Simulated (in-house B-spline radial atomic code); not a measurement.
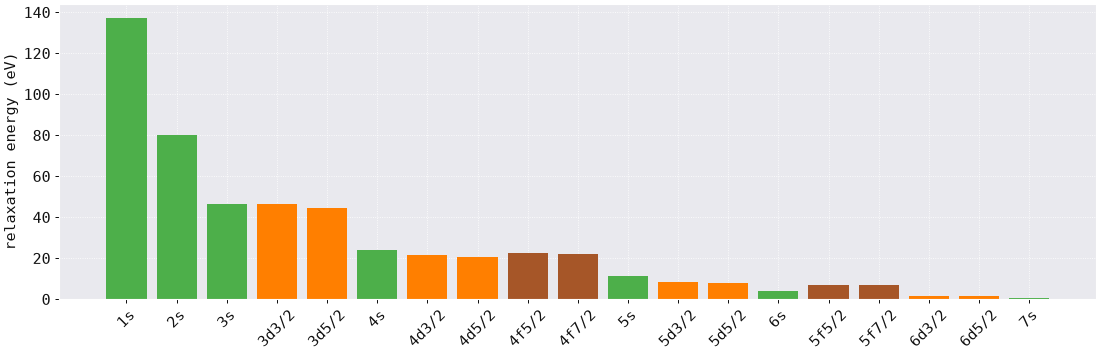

The livermorium ion Lv³⁺ in the configuration [Rn] 5f14 6d10 7s2 7p1 (open shells shared over both j by 2j + 1). Computed with an in-house B-spline radial code: Dirac-Hartree-Fock, average of configuration, Fermi nucleus, basis-set limit. One electron is taken from each of the shells shown in turn, and the ion is relaxed; bars are coloured by l. The plot shows the relaxation energy, Koopmans' value −ε less the difference of self-consistent energies.

**Which hole relaxes most, and what are the binding energies?**

Among the shells shown the largest bar is that of 1s. 1s: −ε = 212.2 keV, relaxed 212.0 keV, relaxation 137.3 eV; 2s: −ε = 44.16 keV, relaxed 44.08 keV, relaxation 79.9 eV; 3s: −ε = 12.08 keV, relaxed 12.03 keV, relaxation 46.7 eV; 3d3/2: −ε = 7447 eV, relaxed 7401 eV, relaxation 46.4 eV; 3d5/2: −ε = 6920 eV, relaxed 6876 eV, relaxation 44.3 eV; 4s: −ε = 3599 eV, relaxed 3575 eV, relaxation 24.2 eV; 4d3/2: −ε = 1970 eV, relaxed 1948 eV, relaxation 21.6 eV; 4d5/2: −ε = 1822 eV, relaxed 1802 eV, relaxation 20.6 eV.

Timing: 20 timed runs behind this took 1.6 to 2.2 s of wall time each (median 1.7 s), on one thread (processor not recorded).
